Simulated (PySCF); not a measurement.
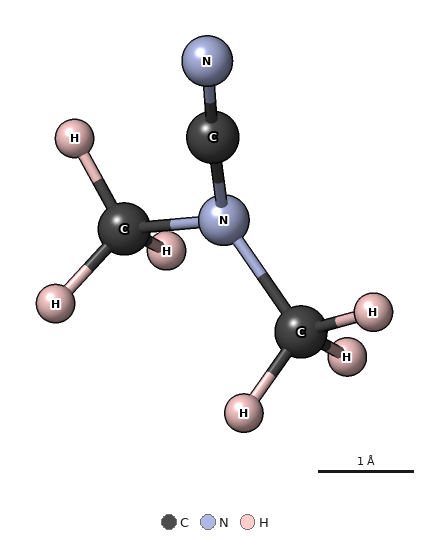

Fig. 1: The structure as given in the input (ball-and-stick view, seen at a tilt). Bond lengths as drawn: C–H 1.09 to 1.10 Å and C–N 1.15 to 1.44 Å.

Spin–spin coupling calculation, with input and output: C3H6N2

- system: C3H6N2, SMILES CN(C)C#N
- method: B3LYP/pcJ-1 indirect spin-spin coupling, non-relativistic, gas phase (PySCF 2.14.0)

The geometry comes from this level: GFN2-xTB.

## Input
```
{"job": {"kind": "j", "xc": "B3LYP", "basis": "pcJ-1"}, "charge": 0, "multiplicity": 1}
C      1.289621     0.183790    -0.097438
N     -0.149962     0.271815    -0.175110
C     -0.889302    -0.955001     0.010964
C     -0.736007     1.417817     0.086410
N     -1.256480     2.429003     0.249180
H      1.646410    -0.510122    -0.861904
H      1.620649    -0.175777     0.884816
H      1.724428     1.165276    -0.277622
H     -0.700036    -1.395737     0.997441
H     -1.954880    -0.755525    -0.086961
H     -0.589016    -1.672868    -0.755740
```

The first line tells a small driver script what to run in PySCF; the rest is the geometry in Å.

## What the program printed
```
coarse grid: 9104 points
cycle   1  E = -227.3019409056  dE =  6.148e-01  |g| = 5.507e-01  |ddm| = 2.657e+00
cycle   2  E = -227.0268234731  dE =  2.751e-01  |g| = 1.245e+00  |ddm| = 1.358e+00
cycle   3  E = -227.3698370655  dE = -3.430e-01  |g| = 1.279e-01  |ddm| = 9.446e-01
cycle   4  E = -227.3732903237  dE = -3.453e-03  |g| = 4.896e-02  |ddm| = 1.323e-01
cycle   5  E = -227.3738038028  dE = -5.135e-04  |g| = 1.475e-02  |ddm| = 4.091e-02
cycle   6  E = -227.3738480260  dE = -4.422e-05  |g| = 2.538e-03  |ddm| = 1.045e-02
cycle   7  E = -227.3738490548  dE = -1.029e-06  |g| = 9.137e-04  |ddm| = 1.685e-03
final grid: 87840 points
cycle   8  E = -227.4128906998  dE = -7.265e-05  |g| = 5.919e-03  |ddm| = 1.546e-02
cycle   9  E = -227.4128853875  dE =  5.312e-06  |g| = 7.462e-03  |ddm| = 8.723e-03
cycle  10  E = -227.4128979133  dE = -1.253e-05  |g| = 2.298e-03  |ddm| = 5.802e-03
cycle  11  E = -227.4128989148  dE = -1.001e-06  |g| = 7.155e-04  |ddm| = 1.809e-03
cycle  12  E = -227.4128990107  dE = -9.590e-08  |g| = 1.670e-04  |ddm| = 4.171e-04
cycle  13  E = -227.4128990164  dE = -5.700e-09  |g| = 2.885e-05  |ddm| = 1.105e-04
cycle  14  E = -227.4128990165  dE = -1.460e-10  |g| = 8.008e-06  |ddm| = 2.321e-05
```

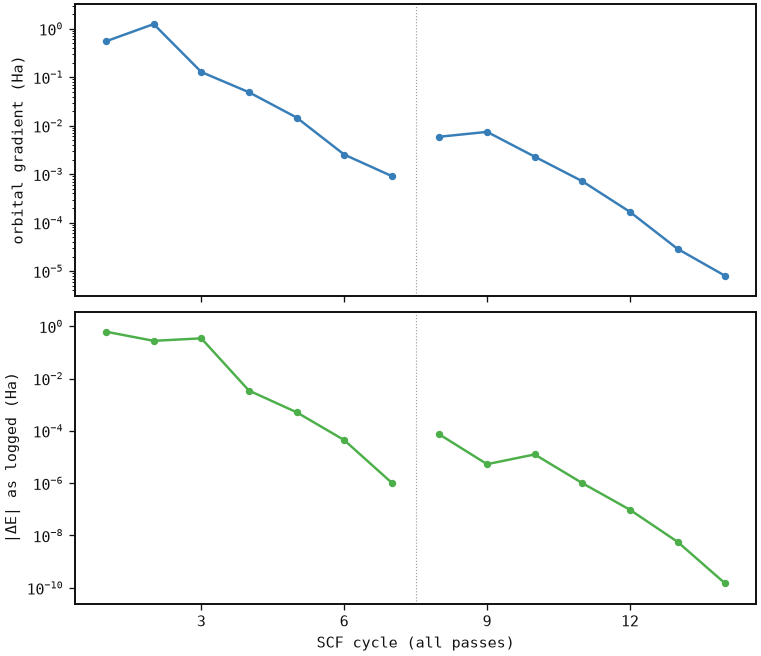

Fig. 2: Convergence of the self-consistent field: orbital gradient and size of the energy change against the SCF cycle. The dotted line marks the change from a coarse to the final integration grid. The first 7 cycles use a coarse grid, the final grid takes over at cycle 8, and the field converges after 14 cycles in all.

```
converged SCF energy = -227.4128990165

Indirect spin-spin couplings (Hz)
  i      j    bonds     total        FC       PSO       DSO        SD
  0 C    1 N    1    -12.541   -11.732    -0.057    -0.100    -0.652
  0 C    2 C    2      2.239     2.484    -0.203    -0.043         -
  0 C    3 C    2      1.922     2.064    -0.119    -0.023         -
  0 C    4 N    3     -0.552    -0.510    -0.157     0.042     0.073
  0 C    5 H    1    143.864   142.612     0.550     0.702         -
  0 C    6 H    1    142.085   140.826     0.548     0.711         -
  0 C    7 H    1    143.421   142.241     0.478     0.702         -
  0 C    8 H    3      1.715     1.720     0.082    -0.087         -
  0 C    9 H    3      9.078     9.121     0.531    -0.573         -
  0 C   10 H    3      0.955     0.964     0.060    -0.069         -
  1 N    2 C    1    -12.540   -11.729    -0.059    -0.100    -0.652
  1 N    3 C    1    -35.597   -37.893     2.256    -0.125     0.166
  1 N    4 N    2     -3.237    -2.664    -0.932    -0.031     0.391
  1 N    5 H    2     -1.378    -1.227    -0.170     0.023    -0.004
  1 N    6 H    2      0.920     1.055    -0.212     0.054     0.025
  1 N    7 H    2      0.478     0.656    -0.223     0.039     0.006
  1 N    8 H    2      0.918     1.053    -0.213     0.054     0.024
  1 N    9 H    2      0.497     0.675    -0.224     0.039     0.006
  1 N   10 H    2     -1.395    -1.246    -0.169     0.023    -0.004
  2 C    3 C    2      1.922     2.065    -0.120    -0.023         -
  2 C    4 N    3     -0.555    -0.511    -0.159     0.042     0.073
  2 C    5 H    3      1.001     1.010     0.057    -0.066         -
  2 C    6 H    3      1.666     1.672     0.084    -0.090         -
  2 C    7 H    3      9.081     9.123     0.531    -0.573         -
  2 C    8 H    1    142.089   140.830     0.547     0.711         -
  2 C    9 H    1    143.372   142.191     0.478     0.702         -
  2 C   10 H    1    143.897   142.645     0.550     0.702         -
  3 C    4 N    1    -20.681   -13.840    -0.933    -0.030    -5.878
  3 C    5 H    3      7.680     7.668     0.482    -0.470         -
  3 C    6 H    3     -0.524    -0.498     0.188    -0.214         -
  3 C    7 H    3      4.060     4.037    -0.182     0.206         -
  3 C    8 H    3     -0.513    -0.486     0.191    -0.217         -
  3 C    9 H    3      4.105     4.080    -0.184     0.208         -
  3 C   10 H    3      7.605     7.594     0.480    -0.468         -
  4 N    5 H    4     -0.256    -0.240    -0.261     0.189     0.057
  4 N    6 H    4     -0.176    -0.200    -0.168     0.146     0.046
  4 N    8 H    4     -0.177    -0.200    -0.170     0.147     0.046
  4 N   10 H    4     -0.254    -0.239    -0.260     0.189     0.057
  5 H    6 H    2    -10.239   -10.279     2.596    -2.556         -
  5 H    7 H    2    -14.899   -14.892     2.615    -2.622         -
  5 H    8 H    4      0.663     0.780     0.681    -0.798         -
  5 H    9 H    4      0.182     0.290     1.663    -1.772         -
  6 H    7 H    2    -13.464   -13.480     2.581    -2.565         -
  6 H    8 H    4      0.385     0.393    -0.993     0.986         -
  6 H    9 H    4     -0.461    -0.345     1.696    -1.812         -
  6 H   10 H    4      0.661     0.778     0.704    -0.822         -
  7 H    8 H    4     -0.461    -0.345     1.701    -1.817         -
  7 H    9 H    4      2.720     2.793     1.973    -2.045         -
  7 H   10 H    4      0.173     0.282     1.657    -1.766         -
  8 H    9 H    2    -13.481   -13.496     2.582    -2.567         -
  8 H   10 H    2    -10.224   -10.264     2.597    -2.556         -
  9 H   10 H    2    -14.895   -14.888     2.614    -2.621         -
```

## Key numbers

| quantity | value |
| --- | --- |
| outcome | converged |
| total energy | −227.412899 hartree |
| HOMO | −6.75 eV |
| LUMO | 0.64 eV |
| dipole moment | 4.96 D |
| hardware | 1 CPU thread, shared host |
| wall time | 12 s |
| peak memory | 0.79 GiB |
